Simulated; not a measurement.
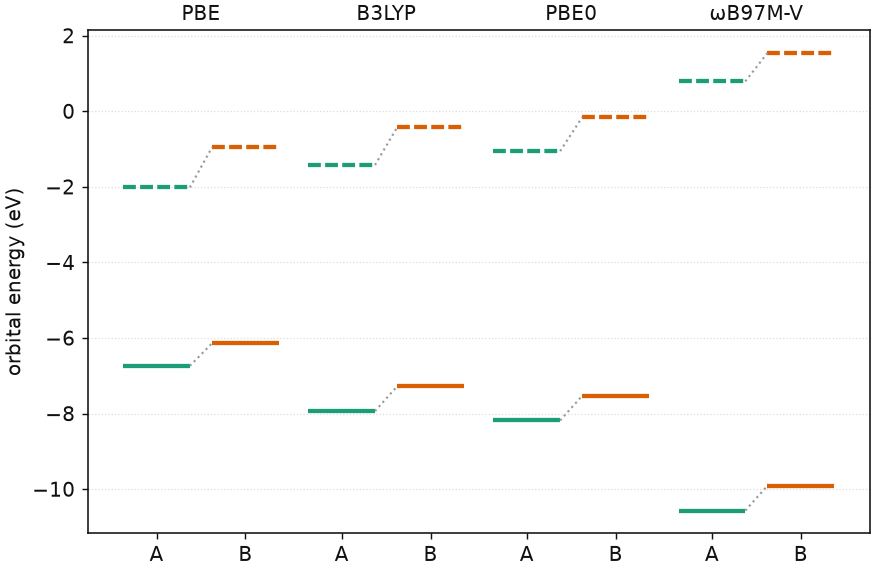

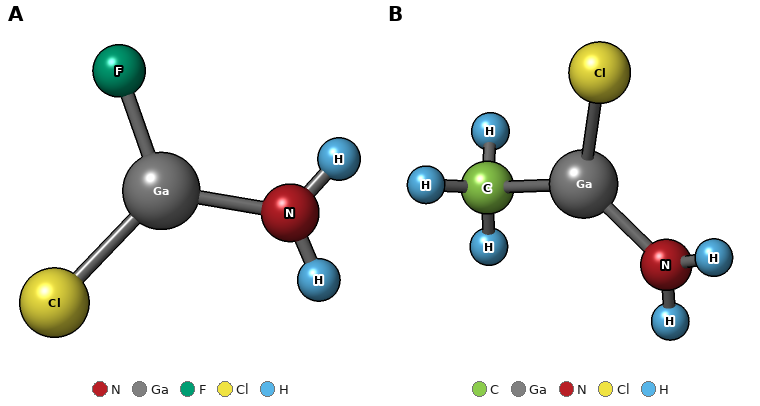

One change: A, GaNH₂ClF (SMILES [NH2][Ga]([F])[Cl]), becomes B, CH₅ClGaN (SMILES [CH3][Ga]([NH2])[Cl]). F on Ga is replaced by CH₃. HOMO (solid) and LUMO (dashed) computed in def2-TZVPP at PBE0-D4/def2-TZVP geometries, both minima by their frequencies, gas phase. Empty levels above zero depend strongly on the basis.

**What does the change do to HOMO and LUMO?**

PBE: the HOMO rises by 0.60 eV, the LUMO rises by 1.07 eV, and the separation goes from 4.72 to 5.19 eV. B3LYP: the HOMO rises by 0.66 eV, the LUMO rises by 1.00 eV, and the separation goes from 6.51 to 6.86 eV. PBE0: the HOMO rises by 0.66 eV, the LUMO rises by 0.90 eV, and the separation goes from 7.13 to 7.37 eV. ωB97M-V: the HOMO rises by 0.66 eV, the LUMO rises by 0.75 eV, and the separation goes from 11.36 to 11.45 eV.

**Do the functionals agree on the effect?**

They agree on the direction for both levels; the HOMO shift lies between 0.60 and 0.66 eV and the LUMO shift between 0.75 and 1.07 eV, while the separations themselves differ by up to 6.6 eV between functionals.
